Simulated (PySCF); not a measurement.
## CoN2: frequency calculation

The run: frequency calculation of CoN2, multiplicity 2. Method and program: UKS-based PBE0, Co def2-TZVP, N def2-TZVP; non-relativistic Hamiltonian; density fitting (PySCF 2.14.0).

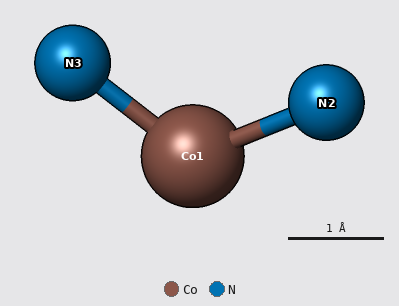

*The input geometry (ball-and-stick view, seen at a tilt; atoms are numbered from 1 in the order of the input). Sticks mark near contacts.*

Bond lengths as drawn: Co–N 1.61 to 1.71 Å.

Input
```python
from pyscf import gto, scf, dft
mol = gto.M(atom='''
Co    -0.017144    -0.000000    -0.291075
N      1.428371     0.000000     0.627736
N     -1.356733     0.000000     0.594232''',
    basis={'Co': 'def2-TZVP', 'N': 'def2-TZVP'},
    charge=0, spin=1)
mf = dft.UKS(mol, xc='PBE0')
mf.grids.atom_grid = (75, 302)
aux = {'Co': 'def2-universal-JKFIT', 'N': 'def2-universal-JKFIT'}
mf = mf.density_fit(auxbasis=aux)
mf.conv_tol = 1e-09
mf.diis_space = 10
mf.max_cycle = 60
mf.verbose = 4
mf.kernel()
```

The script is an equivalent of the set-up of the self-consistent field. The run itself was carried out by a driver, which started from the orbitals of the step before it where there was one and computed the further properties.

Command:
```bash
OMP_NUM_THREADS=4 python axn.py task.json out
```

The program's output
```
init E= -1491.73029317714
  alpha nocc = 21  HOMO = -0.279520211629252  LUMO = -0.0961056577592047
  beta  nocc = 20  HOMO = -0.284681656884371  LUMO = -0.119436407123728
  HOMO = -0.279520211629  LUMO = -0.119436407124  gap/eV = 4.35610
cycle= 1 E= -1491.73029317522  delta_E= 1.93e-09  |g|= 9.38e-05  |ddm|= 3.15e-05
  alpha nocc = 21  HOMO = -0.279528225959015  LUMO = -0.0961397869546276
  beta  nocc = 20  HOMO = -0.284703156692287  LUMO = -0.119445808659695
  HOMO = -0.279528225959  LUMO = -0.11944580866  gap/eV = 4.35606
cycle= 2 E= -1491.73029310496  delta_E= 7.03e-08  |g|= 0.000567  |ddm|= 0.00019
  alpha nocc = 21  HOMO = -0.27952164285206  LUMO = -0.0961106626703616
  beta  nocc = 20  HOMO = -0.284684700386905  LUMO = -0.119437958142848
  HOMO = -0.279521642852  LUMO = -0.119437958143  gap/eV = 4.35610
cycle= 3 E= -1491.73029317718  delta_E= -7.22e-08  |g|= 2.24e-06  |ddm|= 0.000163
  alpha nocc = 21  HOMO = -0.279521449810575  LUMO = -0.0961105892933677
  beta  nocc = 20  HOMO = -0.284684711816804  LUMO = -0.119437818952798
  HOMO = -0.279521449811  LUMO = -0.119437818953  gap/eV = 4.35610
cycle= 4 E= -1491.73029317719  delta_E= -1e-11  |g|= 7.08e-07  |ddm|= 1.65e-06
  alpha nocc = 21  HOMO = -0.279521569496241  LUMO = -0.0961107012484048
  beta  nocc = 20  HOMO = -0.284684710317528  LUMO = -0.119437911320501
  HOMO = -0.279521569496  LUMO = -0.119437911321  gap/eV = 4.35610
Extra cycle  E= -1491.73029317719  delta_E= 5e-12  |g|= 1.18e-06  |ddm|= 1.86e-06
converged SCF energy = -1491.73029317719  <S^2> = 2.4784488  2S+1 = 3.3036034
```

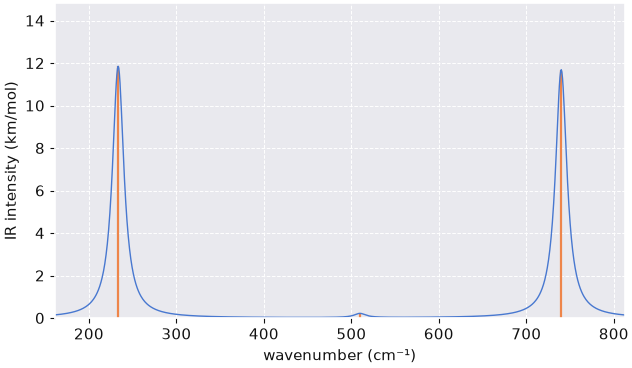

*Harmonic infrared spectrum, unscaled: sticks (degenerate modes added up, dark ones marked on the axis) with a Lorentzian envelope of 16 cm⁻¹ full width, scaled to the tallest stick.*

3 modes from 233 to 740 cm⁻¹, none imaginary. The strongest line is at 233 cm⁻¹ (11.8 km/mol). All modes, in cm⁻¹ (km/mol): 233 (11.8), 510 (0.2), 740 (11.7).

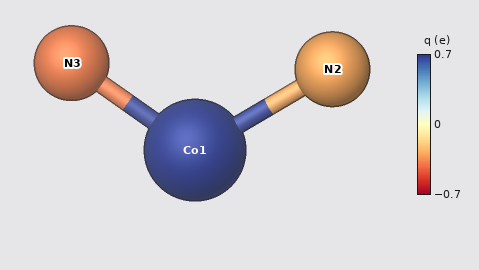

*Mulliken charges, as the colour of each atom (ball-and-stick view, seen on its broad side; atoms are numbered from 1 in the order of the input).*

By element: Co +0.66 and N −0.38 to −0.28 e.

Summary

| quantity | value |
| --- | --- |
| outcome | converged |
| total energy | −1491.730293 hartree |
| ⟨S²⟩ | 2.478 |
| zero-point energy | 0.003379 hartree |
| dipole moment | 3.34 D |
| wavenumbers, lowest and highest | 233 and 740 cm⁻¹ |
| hardware | 4 threads of Arm Neoverse V2, 24 GiB of memory available, shared host |
| wall time | 46 s (CPU time 2.5 min) |
| peak memory | 1 GiB |

Remarks

Checks after the run noted: spin contamination. ⟨S²⟩ is 2.48 against 0.75 for a pure state: the solution is spin-contaminated.
